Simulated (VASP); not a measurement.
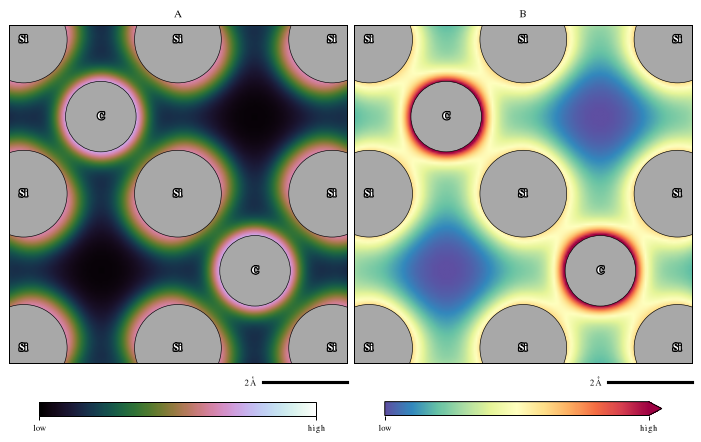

Si6C: 2 fields on the (001) plane of the conventional cell, with unlabelled colour scales. Grey discs cover the atomic cores.

Space group Fm-3m; a cell that goes back to a database of computed crystals (as listed there, or changed since), not necessarily the ambient phase; a generated structure, not necessarily the stable one.

Theory: VASP, Kohn-Sham DFT of a periodic cell, PBE, VASP PAW PBE potentials, recommended.

```cif
data_structure
_symmetry_space_group_name_H-M 'P 1'
_symmetry_Int_Tables_number 1
_cell_length_a 7.3262
_cell_length_b 7.3262
_cell_length_c 7.3262
_cell_angle_alpha 90.000
_cell_angle_beta 90.000
_cell_angle_gamma 90.000
_cell_volume 393.22
loop_
_atom_site_label
_atom_site_type_symbol
_atom_site_fract_x
_atom_site_fract_y
_atom_site_fract_z
_atom_site_occupancy
Si1 Si 0.75000 0.25000 0.00000 1
Si2 Si 0.25000 0.75000 0.00000 1
Si3 Si 0.25000 0.25000 0.50000 1
Si4 Si 0.75000 0.75000 0.50000 1
Si5 Si 0.75000 0.00000 0.25000 1
Si6 Si 0.25000 0.50000 0.25000 1
Si7 Si 0.25000 0.00000 0.75000 1
Si8 Si 0.75000 0.50000 0.75000 1
Si9 Si 0.25000 0.25000 0.00000 1
Si10 Si 0.75000 0.75000 0.00000 1
Si11 Si 0.75000 0.25000 0.50000 1
Si12 Si 0.25000 0.75000 0.50000 1
Si13 Si 0.25000 0.00000 0.25000 1
Si14 Si 0.75000 0.50000 0.25000 1
Si15 Si 0.75000 0.00000 0.75000 1
Si16 Si 0.25000 0.50000 0.75000 1
Si17 Si 0.50000 0.25000 0.25000 1
Si18 Si 0.00000 0.75000 0.25000 1
Si19 Si 0.00000 0.25000 0.75000 1
Si20 Si 0.50000 0.75000 0.75000 1
Si21 Si 0.00000 0.25000 0.25000 1
Si22 Si 0.50000 0.75000 0.25000 1
Si23 Si 0.50000 0.25000 0.75000 1
Si24 Si 0.00000 0.75000 0.75000 1
C1 C 0.00000 0.00000 0.00000 1
C2 C 0.50000 0.50000 0.00000 1
C3 C 0.50000 0.00000 0.50000 1
C4 C 0.00000 0.50000 0.50000 1
```

> The panels show electron localisation function and valence pseudo-density in some order. Assign them.

Panel A: electron localisation function. Panel B: valence pseudo-density. From the grid: Si–C (2.59 Å): ρ is about 0.26 e/Å³ halfway; the ELF is about 0.35 at the midpoint.

Time and hardware: the PBE single point behind this (7 atoms in its input) took 28 s (wall time) on one MPI rank of Intel Xeon Platinum 8375C (Ice Lake). Command: `mpirun -np 1 vasp_std > vasp.out`. The host was shared, so the time is rough.
